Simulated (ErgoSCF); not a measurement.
**A workflow on CHO+ (SMILES C#[O+])**

Aim: a single-point energy (singlet CHO+, BP86/pcseg-1), then a single-point energy (doublet [CHO]2+, UBP86/pcseg-1), then the energy (singlet CHO+, BP86/pcseg-1), then the energy (doublet [CHO]2+, UBP86/pcseg-1), then a single-point energy (singlet CHO+, BP86/pcseg-1), then a single-point energy (doublet [CHO]2+, UBP86/pcseg-1), then the response to a field (singlet CHO+, PBE0/aug-cc-pVDZ) of CHO. Among other things, some runs vary the sparse threshold. 

Program for the calculation: ErgoSCF 3.8.

9 further runs of the same task are left out: 3 that didn't finish, 6 set aside as unsound or not needed.

## 1. The structure to begin with

CHO+: 3 atoms, total charge +1, spin state singlet. SMILES: `C#[O+]`. The coordinates come from a GFN2-xTB relaxation.

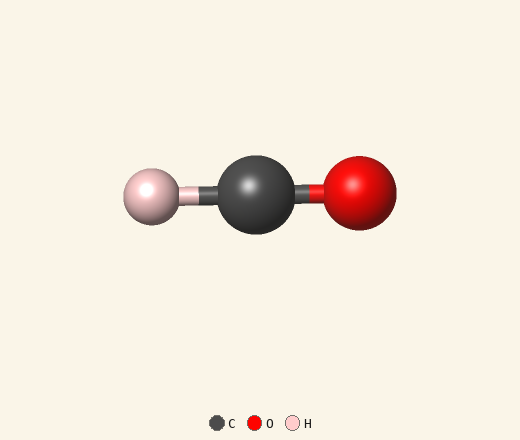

The structure, seen from a chosen angle (carbon dark grey, oxygen red, hydrogen pink).

## 2. The energy at BP86/pcseg-1 (sparse threshold 1e-06) (run 1)

Contents of run.inp:

```
set_nthreads(1)
molecule_inline Angstrom
C      0.000660     0.002380     0.000800
O      0.164200     1.060720     0.207090
H     -0.164860    -1.063100    -0.207890
EOF
scf.max_number_of_iterations = 70
spin_polarization = 0
tmpdir = "."
scf.output_mulliken_pop = 1
basis = "pcseg-1"
charge = 1
scf.convergence_threshold = 1e-06
mat.sparse_threshold = 1e-06
run "BP86"
```

The basis set pcseg-1 is read from a file made from the Basis Set Exchange's data (not shown).

Command:

```
$ ergo run.inp
```

The log of the run:

```text
[...]
INDF Weighted mixed functional:
[...]
INSC Energy   1 =        -46.29855758872
[...]
INDE PURIFICATION CONVERGED after 33 iterations
[...]
INDE PURIFICATION CONVERGED after 29 iterations
[...]
INDE PURIFICATION CONVERGED after 28 iterations
[...]
INDE PURIFICATION CONVERGED after 28 iterations
[...]
INDE E(LUMO) - E(HOMO) <=          0.39787595399 =         10.82675631373 eV
[...]
INSC Energy  33 =       -113.52487395457  ( diff     -0.000000000001904 )
[...]
RESC CONVERGED after  33 iterations.
RESC FINAL ENERGY:       -113.52487395457
[...]
INSC SCF: dipole_moment_x [atomic units] =      -0.06931527
INSC SCF: dipole_moment_y [atomic units] =      -0.44929860
INSC SCF: dipole_moment_z [atomic units] =      -0.08744599
[...]
```

Wall time 4.2 s (1 thread of Arm Neoverse V1, shared host); peak memory 0.26 GiB.

## 3. Doublet [CHO]2+: the energy at UBP86/pcseg-1 (sparse threshold 1e-06) (run 2)

Contents of ergo.in:

```
# CHO, BP86
set_nthreads(1)
molecule_inline Angstrom
C      0.000660     0.002380     0.000800
O      0.164200     1.060720     0.207090
H     -0.164860    -1.063100    -0.207890
EOF
scf.convergence_threshold = 1e-06
tmpdir = "."
scf.max_number_of_iterations = 70
basis = "pcseg-1"
mat.sparse_threshold = 1e-06
spin_polarization = 1
scf.output_mulliken_pop = 1
charge = 2
run "BP86"
```

The basis set pcseg-1 is read from a file made from the Basis Set Exchange's data (not shown).

Command:

```
$ ergo ergo.in
```

The log of the run:

```text
[...]
INDF Weighted mixed functional:
[...]
INSC Energy   1 =        -44.01757172158
[...]
INDE PURIFICATION CONVERGED after 33 iterations
[...]
INDE PURIFICATION CONVERGED after 22 iterations
[...]
INDE PURIFICATION CONVERGED after 40 iterations
[...]
INDE E(LUMO) - E(HOMO) <=          0.03077647440 =          0.83747053631 eV
[...]
INSC Energy  20 =       -112.52482615771  ( diff     -0.000000003185704 )
[...]
RESC CONVERGED after  20 iterations.
RESC FINAL ENERGY:       -112.52482615771
RESC FINAL <S2> =          0.75146859918
[...]
INSC SCF: dipole_moment_x [atomic units] =       0.06708411
INSC SCF: dipole_moment_y [atomic units] =       0.42735864
INSC SCF: dipole_moment_z [atomic units] =       0.08388262
[...]
```

It took 3.6 s on 1 thread of Arm Neoverse V1, shared host; peak memory 0.26 GiB.

## 4. The energy at BP86/pcseg-1 (sparse threshold 1e-08) (run 3)

run.inp: that of step 2 with these lines changed.

```diff
@@ -13,3 +13,3 @@
 scf.convergence_threshold = 1e-06
-mat.sparse_threshold = 1e-06
+mat.sparse_threshold = 1e-08
 run "BP86"
```

The basis set pcseg-1 is read from a file made from the Basis Set Exchange's data (not shown).

Command:

```
$ ergo run.inp
```

The log of the run:

```text
[...]
INDF Weighted mixed functional:
[...]
INSC Energy   1 =        -46.29855758872
[...]
INDE PURIFICATION CONVERGED after 33 iterations
[...]
INDE PURIFICATION CONVERGED after 29 iterations
[...]
INDE PURIFICATION CONVERGED after 28 iterations
[...]
INDE PURIFICATION CONVERGED after 28 iterations
[...]
INDE E(LUMO) - E(HOMO) <=          0.39787595399 =         10.82675631373 eV
[...]
INSC Energy  33 =       -113.52487395457  ( diff     -0.000000000001904 )
[...]
RESC CONVERGED after  33 iterations.
RESC FINAL ENERGY:       -113.52487395457
[...]
INSC SCF: dipole_moment_x [atomic units] =      -0.06931527
INSC SCF: dipole_moment_y [atomic units] =      -0.44929860
INSC SCF: dipole_moment_z [atomic units] =      -0.08744599
[...]
```

Wall time 4.2 s (1 thread of Arm Neoverse V1, shared host); peak memory 0.26 GiB.

Runs 4 to 6 aren't shown in full; the table further down has their settings and results.

## 5. The polarisability at PBE0/aug-cc-pVDZ (threshold j 1e-07, threshold k 1e-07) (run 7)

Contents of input.xyz:

```xyz
3

C      0.000660     0.002380     0.000800
O      0.164200     1.060720     0.207090
H     -0.164860    -1.063100    -0.207890
```

Contents of input.ego:

```
set_nthreads(1)
molecule "input.xyz"
scf.use_diagonalization = 1
lr.convergence_threshold = 0.0001
XC.sparse_mode = 0
scf.convergence_threshold = 1e-06
J_K.threshold_2el_J = 1e-07
lr.max_iterations = 30
charge = 1
basis = "aug-cc-pVDZ"
scf.max_number_of_iterations = 70
J_K.threshold_2el_K = 1e-07
tmpdir = "."
scf.output_mulliken_pop = 1
get_polarisability "PBE0" all 0.077
```

Command:

```
$ ergo input.ego
```

The log of the run:

```text
INMA ERGO version 3.8
INMA reading input from file input.ego
INMA  use_diagonalization := 1
INMA  convergence_threshold := 0.0001
INMA  sparse_mode := 0
INMA  convergence_threshold := 1e-06
INMA  threshold_2el_J := 1e-07
INMA  max_iterations := 30
INMA  charge := 1
INMA  basis := aug-cc-pVDZ
INMA Basis really set to aug-cc-pVDZ
INMA  max_number_of_iterations := 70
INMA  threshold_2el_K := 1e-07
INMA  output_mulliken_pop := 1
ERMA es_get_polarisability works only for a closed shell.
```

Standard output:

```text
line 15: get_polarisability failed
line 15: Aborted.
```

It took 0.02 s on 1 thread of Arm Neoverse V1, shared host.

The program refused the input.

## 6. Overview of the runs

```
run                                                    level  sparse threshold            task  partner  energy (Eh)  wall time
  1                    BP86/pcseg-1 (sparse threshold 1e-06)             1e-06          energy     base  -113.524874      4.2 s
  2                   UBP86/pcseg-1 (sparse threshold 1e-06)             1e-06          energy   cation  -112.524826      3.6 s
  3                    BP86/pcseg-1 (sparse threshold 1e-08)             1e-08          energy     base  -113.524874      4.2 s
  4                   UBP86/pcseg-1 (sparse threshold 1e-08)             1e-08          energy   cation  -112.524826      3.6 s
  5                    BP86/pcseg-1 (sparse threshold 1e-10)             1e-10          energy     base  -113.524874      4.2 s
  6                   UBP86/pcseg-1 (sparse threshold 1e-10)             1e-10          energy   cation  -112.524826      3.6 s
  7  PBE0/aug-cc-pVDZ (threshold j 1e-07, threshold k 1e-07)                 –  polarizability     base      refused     0.02 s
```

## 7. Outcome

| quantity | value |
| --- | --- |
| doublet [CHO]2+, run 6: total energy | -112.52483 Eh |
| doublet [CHO]2+, run 6: ⟨S²⟩ | 0.751 |
| vertical ionisation energy (to the doublet dication), BP86/pcseg-1 (run 1, sparse threshold 1e-06) | 27.213 eV |
| vertical ionisation energy (to the doublet dication), BP86/pcseg-1 (run 3, sparse threshold 1e-08) | 27.213 eV |
| vertical ionisation energy (to the doublet dication), BP86/pcseg-1 (run 5, sparse threshold 1e-10) | 27.213 eV |

In words: At BP86/pcseg-1: the vertical ionisation energy comes to 27.21 eV (628 kcal/mol). At BP86/pcseg-1: removing an electron at fixed nuclei costs 27.21 eV (2626 kJ/mol). At BP86/pcseg-1: removing an electron at fixed nuclei costs 27.21 eV (628 kcal/mol). All runs together took 24 s, the longest 4.2 s. 1 of the 7 runs did not end normally.
